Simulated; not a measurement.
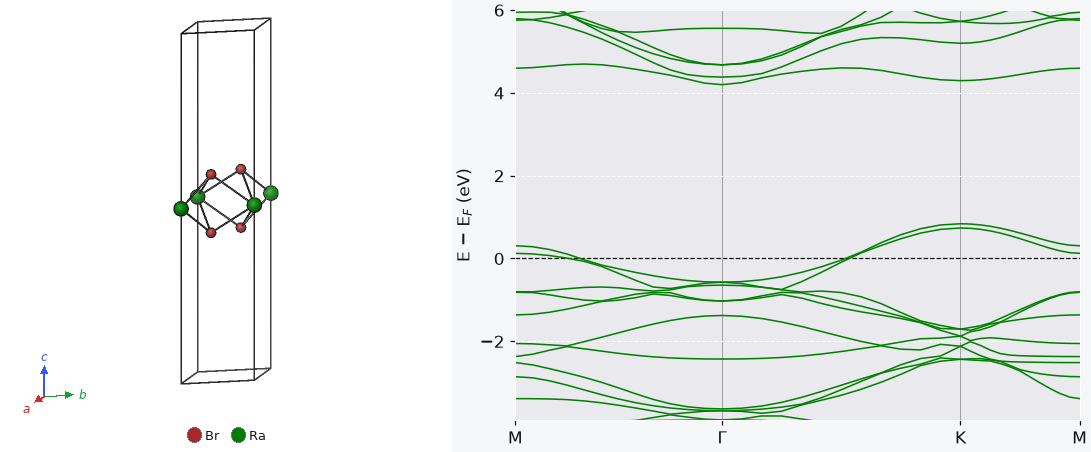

Band structure, beside the structure. Energies are counted from the Fermi level.

System: a (001) slab cut from RaBr$_{2}$ (P-3m1), of composition RaBr$_{4}$ (not the bulk's), ended by Br planes, 5 atoms in the cell.

```
Br Ra
1.0
     5.09317    0.00000    0.00000
    -2.54659    4.41082    0.00000
     0.00000    0.00000   23.47674
Br Ra
4 1
Direct
  0.33333 0.66667 0.41665
  0.66667 0.33333 0.41672
  0.33333 0.66667 0.58328
  0.66667 0.33333 0.58335
  0.00000 0.00000 0.50000
```

Method: DFT PBE+D3(BJ), scalar-relativistic, plane waves, PAW, no spin polarisation, 6×6×1 k mesh, Gaussian smearing of 0.05 eV.

Is there a gap at the Fermi level?

Answer. A metal: 2 bands cross the Fermi level along this path.

Which levels at Γ lie nearest to the Fermi level?

Answer. At Γ the nearest levels lie 0.57 eV below and 4.20 eV above the Fermi level.

On which lines of the path do bands cross the Fermi level?

Answer. Bands cross the Fermi level on M–Γ and Γ–K, and not on K–M.

Spin-orbit coupling is left out, which matters for Ra.

The PBE+D3(BJ) single point behind this (5 atoms in its input) needed 86 s (wall time) on 2 threads of Arm Neoverse V2, with a peak memory of 2 GiB. The command was `dft run input.yaml --threads 2 --pin off --max-ram 4096MiB --backend cpu --events-out ev --progress --plain --runs-dir out`. The host was shared with other jobs. The program was a development build.
